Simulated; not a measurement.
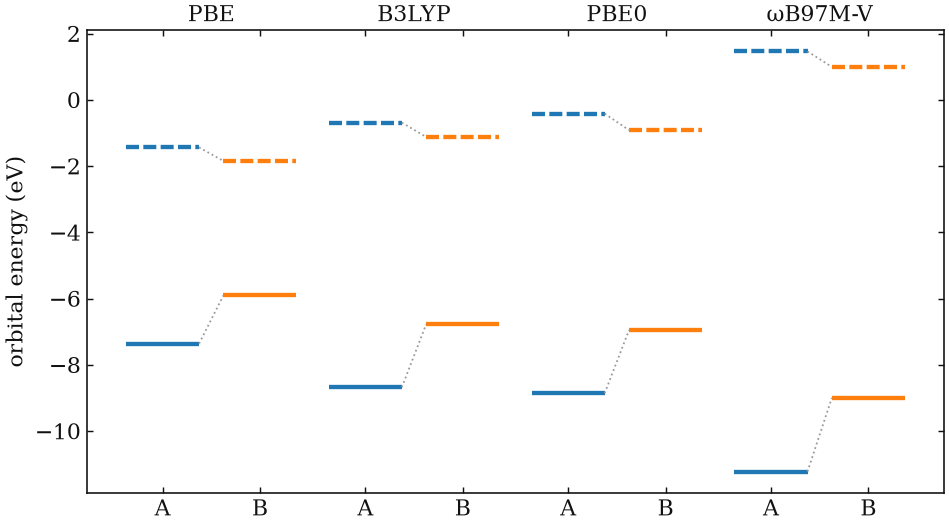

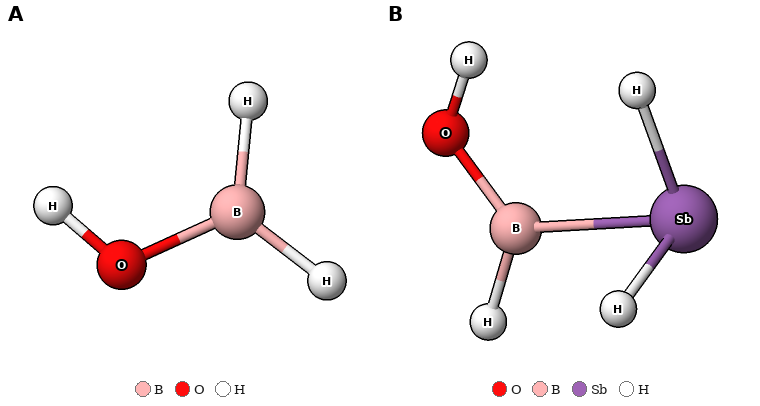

One change: A, BH₃O (SMILES BO), becomes B, BSbH₄O (SMILES O[BH][SbH2]). H on B is replaced by SbH₂. HOMO (solid) and LUMO (dashed) computed in def2-TZVPP at PBE0-D4/def2-TZVP geometries, both minima by their frequencies, gas phase. Empty levels above zero depend strongly on the basis.

### What does the change do to HOMO and LUMO?

PBE: the HOMO rises by 1.45 eV, the LUMO falls by 0.41 eV, and the separation goes from 5.92 to 4.06 eV. B3LYP: the HOMO rises by 1.91 eV, the LUMO falls by 0.43 eV, and the separation goes from 7.99 to 5.65 eV. PBE0: the HOMO rises by 1.91 eV, the LUMO falls by 0.50 eV, and the separation goes from 8.44 to 6.04 eV. ωB97M-V: the HOMO rises by 2.23 eV, the LUMO falls by 0.47 eV, and the separation goes from 12.69 to 10.00 eV.

### Do the functionals agree on the effect?

They agree on the direction for both levels; the HOMO shift lies between 1.45 and 2.23 eV and the LUMO shift between −0.50 and −0.41 eV, while the separations themselves differ by up to 6.8 eV between functionals.

Known limits of this run: core potentials past krypton; spin-orbit coupling is left out, and with Sb it can shift these values.
